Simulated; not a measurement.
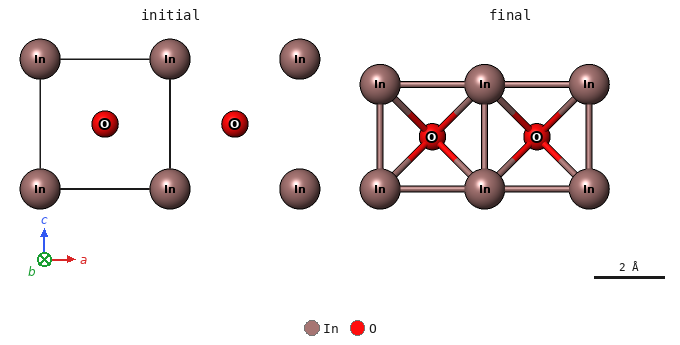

The structure of a crystal of InO (built on the caesium chloride_221 type) (coarse preliminary run) before (left) and after (right) a relaxation, at one scale.

A ball-and-stick model of the cell of the calculation, repeated 2 × 1 × 1 with one cell outlined, seen along the b axis.

Case: caesium chloride type (Pm-3m, No. 221).

Level of theory: DFT r2SCAN, scalar-relativistic, plane waves, PAW. Set-up: plane-wave cutoff 500 eV; k-point mesh 6 × 6 × 6; occupations gaussian; smearing width 0.1 eV; collinear spin; cell and atoms relaxed; force threshold 0.04 eV/Å; at most 70 steps.

Summarise the run.

Answer. The run was cut off at its time limit before the relaxation converged, so the last structure is only a point on the way. Over 4 geometry steps the energy falls by 959 meV per atom. All forces vanish by symmetry, so only the cell relaxes. Pressure: −10.58 GPa at the start and 3.63 GPa at the end. The atoms keep their places relative to the cell (all moves are under 0.005 Å). The volume changes by −47.8 %, with a = b = c 3.719 → 2.994 Å (−19.5 %). Near-neighbour distances that change, for instance: In–In 3.719 → 2.994 Å, In–O 3.221 → 2.593 Å. The space group stays Pm-3m (No. 221). The run took 54 s on 1 thread of Intel(R) Xeon(R) Platinum 8488C (Sapphire Rapids), with other jobs on the host, peak memory 0.49 GiB.
